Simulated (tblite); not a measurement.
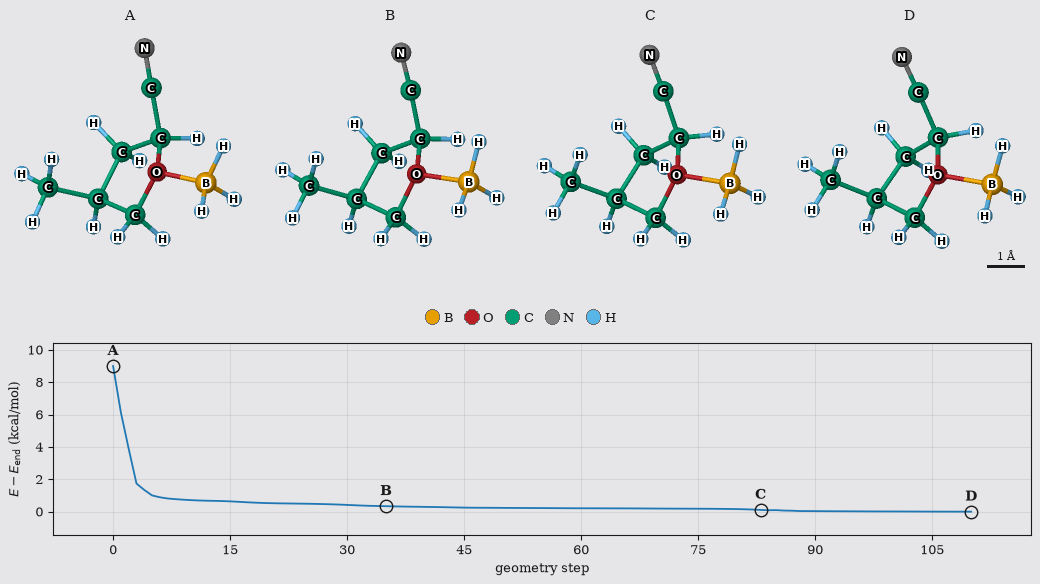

Frames of a relaxation of C6H12BNO, marked on the history of the run. The picture is a ball-and-stick view, seen at a tilt.

Level of theory: GFN2-xTB geometry optimisation, gas phase (tblite 0.8.0). 

What happens along the run?

The N atom moves most after the best rigid fit: 0.67 Å. Largest moves by element: N 0.67 Å, H 0.41 Å, C 0.38 Å, B 0.18 Å, O 0.10 Å. Near-neighbour distances that change, for instance: B–O 1.488 → 1.642 Å, C–H 1.122 → 1.089 Å, C–C 1.478 → 1.452 Å, C–C 1.547 → 1.525 Å. Bond angles that change, for instance: H–B–H 106.9° → 114.3°, O–B–H 110.4° → 103.5°, O–B–H 110.5° → 103.8°. The energy falls by 9.00 kcal/mol in 110 geometry steps. From step 0 to 35: an H atom moves most (0.17 Å), energy −8.66 kcal/mol. From step 35 to 83: the N atom moves most (0.33 Å), energy −0.23 kcal/mol. From step 83 to 110: the N atom moves most (0.22 Å), energy −0.11 kcal/mol.

The GFN2-xTB geometry optimisation behind this (21 atoms in its input) took 1.3 s on one thread of Arm Neoverse N1, with a peak memory of 0.18 GiB. The host was shared with other jobs, which can slow a run.
